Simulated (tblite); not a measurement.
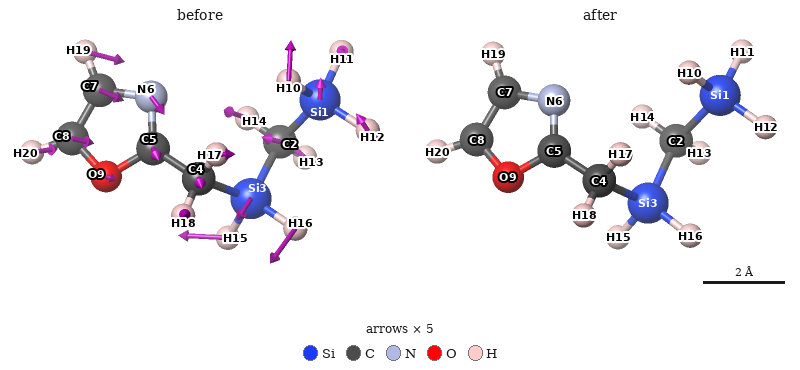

The structure of C$_{5}$H$_{11}$NOSi$_{2}$ before (left) and after (right) a relaxation, at one scale. The purple arrows give the displacements, 5 times their true length.

The picture is a ball-and-stick view, seen from a free direction.

Method: GFN2-xTB geometry optimisation, gas phase in tblite. 

Question: Describe what moved and what it gained.

Answer: The energy falls by 29.1 kJ/mol in 77 geometry steps. H15 moves most after the best rigid fit: 0.25 Å. Largest moves by element: H 0.25 Å, Si 0.14 Å, C 0.14 Å, N 0.12 Å, O 0.05 Å. Near-neighbour distances that change, for instance: Si1–C2 1.827 → 1.904 Å, Si3–C4 1.862 → 1.920 Å, C2–Si3 1.857 → 1.892 Å, C5–O9 1.372 → 1.347 Å. Among the angles between lasting bonds that change: Si1–C2–Si3 108.3° → 115.8°, C2–Si3–C4 114.7° → 108.6°, H15–Si3–H16 104.7° → 109.1°.

The GFN2-xTB geometry optimisation behind this (20 atoms in its input) needed 0.5 s of wall time on one thread of AMD EPYC 9B45, with a peak memory of 0.18 GiB. The host was shared with other jobs.
